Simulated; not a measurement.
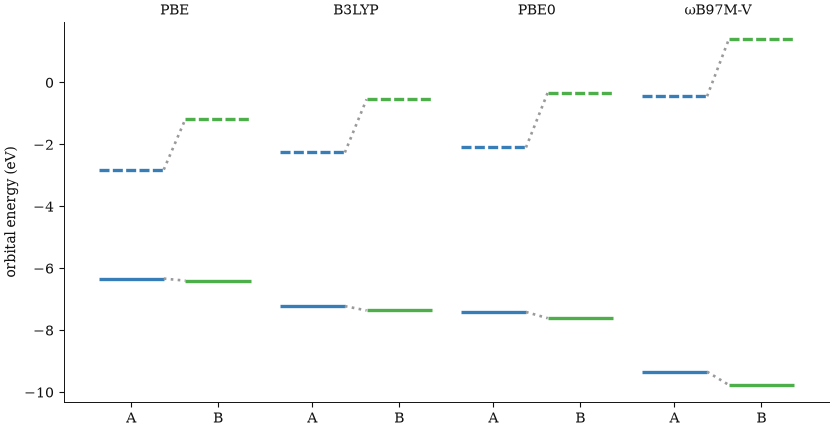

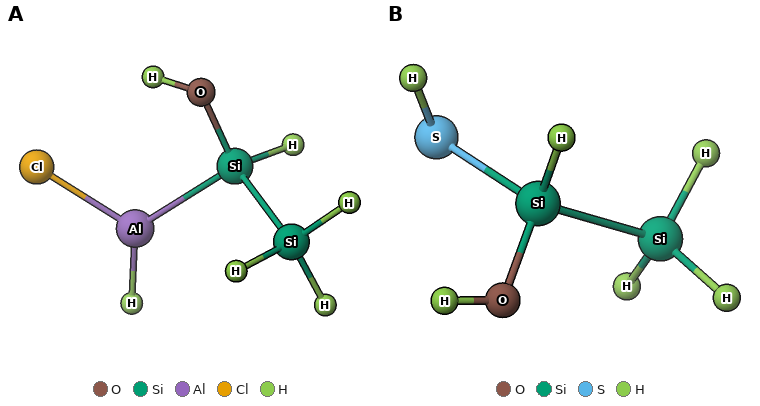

One change: A, AlSi₂H₆OCl (SMILES O[Si@@H]([SiH3])[AlH][Cl]), becomes B, Si₂H₆SO (SMILES O[Si@@H]([SiH3])S). AlHCl (bound through Al) on Si is replaced by SH. HOMO (solid) and LUMO (dashed) computed in def2-TZVPP at PBE0-D4/def2-TZVP geometries, both minima by their frequencies, gas phase. Empty levels above zero depend strongly on the basis.

### What does the change do to HOMO and LUMO?

PBE: the HOMO falls by 0.07 eV, the LUMO rises by 1.64 eV, and the separation goes from 3.52 to 5.23 eV. B3LYP: the HOMO falls by 0.14 eV, the LUMO rises by 1.72 eV, and the separation goes from 4.96 to 6.82 eV. PBE0: the HOMO falls by 0.20 eV, the LUMO rises by 1.77 eV, and the separation goes from 5.31 to 7.28 eV. ωB97M-V: the HOMO falls by 0.43 eV, the LUMO rises by 1.84 eV, and the separation goes from 8.90 to 11.16 eV.

### Do the functionals agree on the effect?

They agree on the direction for both levels; the HOMO shift lies between −0.43 and −0.07 eV and the LUMO shift between 1.64 and 1.84 eV, while the separations themselves differ by up to 5.9 eV between functionals.

Known limits of this run: one conformer of each flexible molecule.
